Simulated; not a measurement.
# Mo/SiC/Mo: predicting the conductance of a thicker barrier

How it was computed: unnamed code, plane waves with PAW datasets, PBE. Interfaces are relaxed in a short slab (with D3(BJ) where the barrier is layered), set between ideal electrode layers that go on as semi-infinite leads, and the zero-bias conductance G at 300 K comes from T(E) on a typed mesh. The error is the largest of the program's estimates from energy step, mesh, the leads' potential steps and neutrality; its separate bound for narrow resonances between the energies solved isn't counted and can be far larger. The lower electrode is Mo (bcc 001), the upper Mo (bcc 001) and the barrier SiC (zinc blende 001), on a net of side 3.097 Å; d is the distance between the electrodes' last planes.

What is known so far:

```tsv
planes in the barrier	d (Å)	G (S/m²)	error (%)	lead step (meV)
5	7.30	5.54e13	41	51
7	9.49	1.27e13	56	51
9	11.68	3.48e12	43	51
11	13.87	8.72e11	45	51
13	16.06	2.59e11	39	51
15	18.25	6.99e10	36	51
19	22.62	7.58e9	48	51
```

Q: A further run has 21 planes, d = 24.81 Å. Fit G ∝ exp(−βd) to the rows shown and predict its conductance.

**Worked fit.** Take y = ln G: 31.65, 30.17, 28.88, 27.49, 26.28, 24.97 and 22.75. The means are d = 14.18 Å and y = 27.46; Σ(Δd Δy) = −97.17 and Σ(Δd)² = 167.01, so the slope is −0.582 Å⁻¹ (β = 0.582 Å⁻¹). At d = 24.81 Å, y = 27.46 − 0.582 × 10.63 = 21.27, or G = 1.73e9 S/m².

What the calculation gave: The run gave 2.95e9 S/m², with an error estimate of 73 % and a lead step of 51 meV. The prediction is 0.587 times that, too low by 41 %. That lies within the runs' own error estimates, carried through the fit.

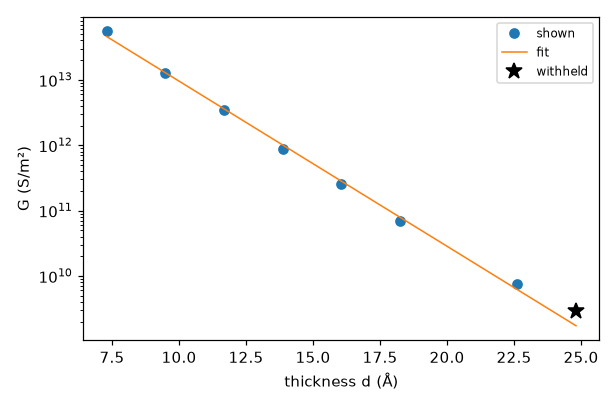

Fit and withheld run.

**Limits.** The interfaces are ideal, one cell wide, strained to a common net and relaxed from one registry with their symmetry kept. PBE's gaps are too small, so true decay constants are likely larger where the Fermi level lies deep in a gap. No spin-orbit coupling, phonons, disorder or image charges enter. The rows shown are chosen by tests on error estimates (under 100 to 120 %), lead steps (under 150 meV, though the program warns over 25), intact interfaces and, for fits, a steady trend in the rows shown; the data set holds 414 series of this kind, and not all pass.

Measured cost of this study's runs, whether or not they are used above (PBE, cutoff 420 eV), all on 4 threads of Arm Neoverse V2, shared host:

| run | formula | atoms | k-mesh | wall time |
| --- | --- | --- | --- | --- |
| cell relaxation | Mo | 2 | 12×12×10 | 4.7 s |
| relaxation of atoms | Si4Mo8C5 | 17 | 8×8×1 | 86 s |
| SCF and transmission | Si2Mo22C3 | 27 | 10×10×1 | 7.2 min |
| SCF and transmission | Si3Mo22C4 | 29 | 10×10×1 | 7.6 min |
| SCF and transmission | Si4Mo22C5 | 31 | 10×10×1 | 8.3 min |
| SCF and transmission | Si5Mo22C6 | 33 | 10×10×1 | 9 min |
| SCF and transmission | Si6Mo22C7 | 35 | 10×10×1 | 9.9 min |
| SCF and transmission | Si7Mo22C8 | 37 | 10×10×1 | 9.9 min |
| SCF and transmission | Si9Mo22C10 | 41 | 10×10×1 | 12 min |
| SCF and transmission | Si10Mo22C11 | 43 | 10×10×1 | 12 min |

[Logs are printed without paths, hosts, clocks, repeated set-up lines and the standing remarks that a program may print on its own settings, such as how far it seeks lower states.]
